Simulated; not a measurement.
**CoNiC4N4: one candidate of a structure search**

Where does this trial cell of CoNiC4N4 go when cell and atoms are let free?

Program: an electronic-structure code. Level of theory: DFT PBE, scalar-relativistic, plane waves, PAW. These are calculated values, not measurements.

## Step 1: The starting structure

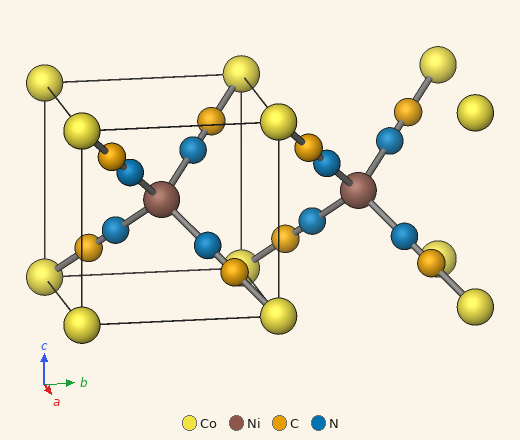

Start, viewed slightly off an axis; cobalt yellow, nickel brown, carbon amber, nitrogen blue. 1×2×1 cells are drawn. Atoms on the faces are drawn again on the opposite ones.

Coordinates:

```cif
data_structure
_symmetry_space_group_name_H-M 'P-43m'
_symmetry_Int_Tables_number 215
_cell_length_a 5.8826
_cell_length_b 5.8826
_cell_length_c 5.8826
_cell_angle_alpha 90.000
_cell_angle_beta 90.000
_cell_angle_gamma 90.000
_cell_volume 203.57
loop_
_atom_site_label
_atom_site_type_symbol
_atom_site_symmetry_multiplicity
_atom_site_Wyckoff_symbol
_atom_site_fract_x
_atom_site_fract_y
_atom_site_fract_z
_atom_site_occupancy
Co1 Co 1 a 0.00000 0.00000 0.00000 1
Ni1 Ni 1 b 0.50000 0.50000 0.50000 1
C1 C 4 e 0.18814 0.18814 0.18814 1
N1 N 4 e 0.30297 0.30297 0.30297 1
```

The cell is invented: two interpenetrating cyanide-bridged diamond nets (P-43m, No. 215). Lengths come from tabulated atomic sizes and are only a guess.

## Step 2: Probe: one point on a coarse mesh

input.yaml

```yaml
crystal:
  lattice:
    - [5.88262189, 0.0, 0.0]
    - [0.0, 5.88262189, 0.0]
    - [0.0, 0.0, 5.88262189]
  atoms:
    - { symbol: Co, position: [0.0, 0.0, 0.0], spin: 3.0 }
    - { symbol: Ni, position: [0.5, 0.5, 0.5], spin: 2.0 }
    - { symbol: C, position: [0.18814408, 0.18814408, 0.18814408] }
    - { symbol: C, position: [0.18814408, 0.81185592, 0.81185592] }
    - { symbol: C, position: [0.81185592, 0.18814408, 0.81185592] }
    - { symbol: C, position: [0.81185592, 0.81185592, 0.18814408] }
    - { symbol: "N", position: [0.3029738, 0.3029738, 0.3029738] }
    - { symbol: "N", position: [0.3029738, 0.6970262, 0.6970262] }
    - { symbol: "N", position: [0.6970262, 0.3029738, 0.6970262] }
    - { symbol: "N", position: [0.6970262, 0.6970262, 0.3029738] }
basis:
  ecutwfc: 420
kpoints:
  mp_grid: { grid: [4, 4, 4] }
hamiltonian:
  xc: pbe
scf:
  occupations: { method: gaussian, width: 0.1 }
  lower_state_search: "off"
output:
  forces: true
  stress: true
  eigenvalues: true
  populations: true
magnetization:
  spin_polarized: true
```

On the command line:

```bash
$ dft run input.yaml --threads 1 --pin off --max-ram 2560MiB --backend cpu --events-out ev --progress --plain --runs-dir out
```

The log of the run:

```text
[... 57 lines left out ...]
SCF 1 converged in 22 iterations: F = -13500.003322 eV  dr2 = 1.06e-8
SCF converged after 22 iterations
Magnetization: 5.0000 μB (38.0000 up, 33.0000 down)
Absolute magnetization: 5.0118 μB (∫|ρ↑−ρ↓|, with the PAW one-centre terms)
Spin contamination: 0.0252 ħ² per cell (⟨S²⟩ above its minimum at these occupations)
Per-site moments (μB) at R_I (Å): [(2.037948624981373, 0.7907625124642308), (1.5569865362230093, 0.8280937297271326), (0.019985916524565075, 0.48262500681798837), (0.019985916524565057, 0.4826250068179878), (0.019985916524565116, 0.4826250068179878), (0.019985916524565092, 0.4826250068179878), (0.05963265752463269, 0.48262500681798837), (0.05963265752463259, 0.4826250068179878), (0.059632657524632524, 0.4826250068179878), (0.05963265752463255, 0.4826250068179878)]
Free energy (F): -13500.003322 eV
Harris-Foulkes:  -13500.003322 eV  (|F-HF|=8.43e-9)
Internal energy: -13499.953644 eV  (E = F + TS)
E sigma→0 (E₀):  -13499.978483 eV
Entropy (-TS):   -0.049677 eV (-4.968 meV/atom)
Fermi energy:    0.226853 eV
--- Per-component energies (eV) ---
  E_band       = -1416.490105
  E_kinetic    = 1571.226286
  E_local      = -13667.613512  (includes V_loc(G=0)·N_el)
  E_nonlocal   = 1389.501174
  E_hartree    = 5612.453730
  E_xc         = -656.623235
  E_vxc        = -830.342907  (∫ρ·V_xc dr)
  E_paw        = -4045.027607  (= ΣΔE_a)
  E_vpaw       = -1104.174339  (= ΣTr[D̂ρ^β])
  E_aug_tail   = 0.001084  (compensation charges beyond the density's cutoff)
  E_ewald      = -3703.871565
  E_smearing   = -0.049677  (= −TS)
  E_closure    = -0.000000  (closes the sum)
  Σ components = -13500.003322   (vs F -13500.003322, Δ=0.00e0)
--- Forces (eV/Å), atoms counted from 1 ---
  atom   1  Co     0.00000000     0.00000000    -0.00000000
  atom   2  Ni    -0.00000000     0.00000000     0.00000000
  atom   3  C      0.04284164     0.04284164     0.04284164
  atom   4  C      0.04284164    -0.04284164    -0.04284164
  atom   5  C     -0.04284164     0.04284164    -0.04284164
  atom   6  C     -0.04284164    -0.04284164     0.04284164
  atom   7  N      0.54928496     0.54928496     0.54928496
  atom   8  N      0.54928496    -0.54928496    -0.54928496
  atom   9  N     -0.54928496     0.54928496    -0.54928496
  atom  10  N     -0.54928496    -0.54928496     0.54928496
  max |Σ_I F_I| component: 2.22e-16 eV/Å
--- Stress (GPa, compression-positive) ---
       -1.777101      -0.000000      -0.000000
       -0.000000      -1.777101       0.000000
        0.000000       0.000000      -1.777101
  P = ⅓ Tr σ = -1.7771 GPa (-17.771 kbar)
--- Band table (eV; the first three rows and the last of 20) ---
  k-point 0 ↑: bands = ["-104.5328", "-96.3091", "-64.8843", "-64.8843", "-64.8843", "-59.5338", "-59.5338", "-59.5338", "-16.9140", "-16.7927", "-16.7927", "-16.7927", "-7.5143", "-6.4785", "-6.4785", "-6.4785", "-5.4530", "-4.5715", "-4.5715", "-4.5715", "-3.8479", "-3.8479", "-3.2391", "-3.2391", "-3.2391", "-2.7019", "-2.7019", "-2.7019", "-2.2442", "-2.2442", "-1.4900", "-1.4900", "-1.4900", "-1.2664", "-1.2664", "-0.7199", "-0.7199", "-0.7199", "4.6750", "4.6750", "4.6750", "5.3557", "5.3557", "6.0896", "6.2965", "6.2965", "6.2965", "8.5128"]
  k-point 1 ↑: bands = ["-104.5328", "-96.3092", "-64.8843", "-64.8843", "-64.8843", "-59.5338", "-59.5338", "-59.5338", "-16.8984", "-16.8086", "-16.7926", "-16.7926", "-7.4094", "-6.7216", "-6.4791", "-6.4791", "-5.2474", "-4.6214", "-4.5767", "-4.5767", "-3.7799", "-3.7430", "-3.3570", "-3.1727", "-3.1727", "-3.0278", "-2.7897", "-2.7897", "-2.1778", "-1.9481", "-1.6707", "-1.6128", "-1.6128", "-1.3409", "-1.2339", "-0.6067", "-0.5159", "-0.5159", "4.7026", "4.7026", "4.7798", "5.2948", "5.4270", "6.1067", "6.1067", "6.1861", "6.4205", "8.2747"]
  k-point 2 ↑: bands = ["-104.5328", "-96.3092", "-64.8843", "-64.8843", "-64.8843", "-59.5338", "-59.5338", "-59.5338", "-16.8723", "-16.8349", "-16.7924", "-16.7924", "-7.1195", "-7.1151", "-6.4795", "-6.4795", "-5.0376", "-4.7095", "-4.5816", "-4.5816", "-3.5925", "-3.5913", "-3.4502", "-3.4465", "-3.0395", "-3.0395", "-2.9446", "-2.9446", "-1.9987", "-1.9556", "-1.6977", "-1.6977", "-1.6594", "-1.5032", "-1.1740", "-0.5338", "-0.3468", "-0.3468", "4.7372", "4.7372", "4.9773", "5.1448", "5.5246", "5.9160", "5.9160", "6.0516", "7.2305", "7.3486"]
  k-point 9 ↓: bands = ["-102.5588", "-93.6691", "-62.9573", "-62.9573", "-62.9573", "-56.9529", "-56.9529", "-56.9529", "-16.6815", "-16.6291", "-16.6291", "-16.6291", "-7.3116", "-6.0669", "-6.0669", "-6.0669", "-4.9695", "-3.6582", "-3.6582", "-3.6582", "-3.3221", "-3.3221", "-3.3221", "-3.1139", "-3.1139", "-2.4058", "-2.4058", "-2.4058", "-1.1811", "-1.1811", "-0.0996", "-0.0996", "0.2569", "0.2569", "0.2569", "1.2720", "1.2720", "1.2720", "5.6276", "5.6276", "5.6276", "5.7811", "5.7811", "6.3688", "6.3688", "6.3688", "8.0787", "8.3946"]
--- Löwdin populations: 10 sites ---
  site symbol       q [e]    m [muB]
     0     Co     15.9436     2.1904
     1     Ni     16.8119     1.5866
     2      C      4.1189     0.1235
     3      C      4.1189     0.1235
     4      C      4.1189     0.1235
     5      C      4.1189     0.1235
     6      N      5.2876     0.1555
     7      N      5.2876     0.1555
     8      N      5.2876     0.1555
     9      N      5.2876     0.1555
  spilling = 0.008708 (of n_electrons = 71.000000)
```

Wall time 17 s (1 thread of Intel Xeon 6975P-C (Granite Rapids), shared host); peak memory 0.54 GiB.

Site by site:

| atom | moment in the atom's sphere (μB) | Löwdin electrons |
| --- | --- | --- |
| Co1 | 2.04 | 15.94 |
| Ni2 | 1.56 | 16.81 |
| C3 | 0.02 | 4.12 |
| C4 | 0.02 | 4.12 |
| C5 | 0.02 | 4.12 |
| C6 | 0.02 | 4.12 |
| N7 | 0.06 | 5.29 |
| N8 | 0.06 | 5.29 |
| N9 | 0.06 | 5.29 |
| N10 | 0.06 | 5.29 |

The Löwdin counts miss 0.62 of the 71 electrons, which the atomic orbitals do not span, so they are no charges.

Read-out: pressure -1.8 GPa, largest force 0.95 eV/Å, gap on this mesh none (metal). A cheap, loose relaxation comes first.

[end of part 1 of 3]
